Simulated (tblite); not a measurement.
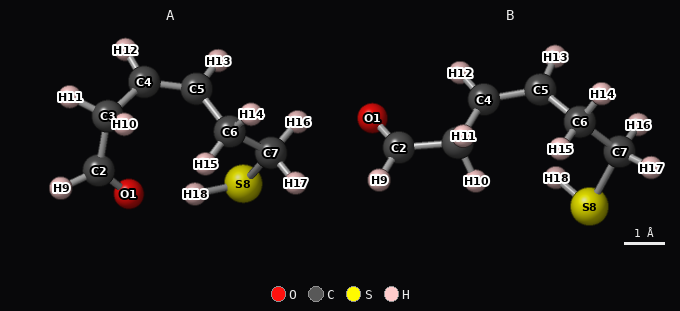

Two geometries of C6H10OS (charge +1, multiplicity 2), drawn at one scale. One is the start of a relaxation, the other its converged end. A ball-and-stick model, seen face on.

Computed with GFN2-xTB geometry optimisation, gas phase in tblite. 

### Which of the two is the end point?

Structure A is the relaxed one. O1 moves most after the best rigid fit: 3.09 Å. Largest moves by element: O 3.09 Å, H 2.10 Å, C 1.16 Å, S 1.00 Å. Near-neighbour distances that change, for instance: C4–C5 1.446 → 1.340 Å, O1–C2 1.243 → 1.197 Å, C7–H16 1.112 → 1.092 Å, S8–H18 1.333 → 1.351 Å. Bond angles that change, for instance: C3–C4–H12 119.6° → 115.1°, C6–C5–H13 118.4° → 115.0°, C2–C3–H10 107.3° → 104.2°. Groups turn about C3–C4 by about 100°, C7–S8 by about 85°, C2–C3 by about 30°. After 286 geometry steps the energy has fallen by 70.8 kJ/mol. Cost: 2.5 s on 1 thread of Arm Neoverse V1, with other jobs on the host.
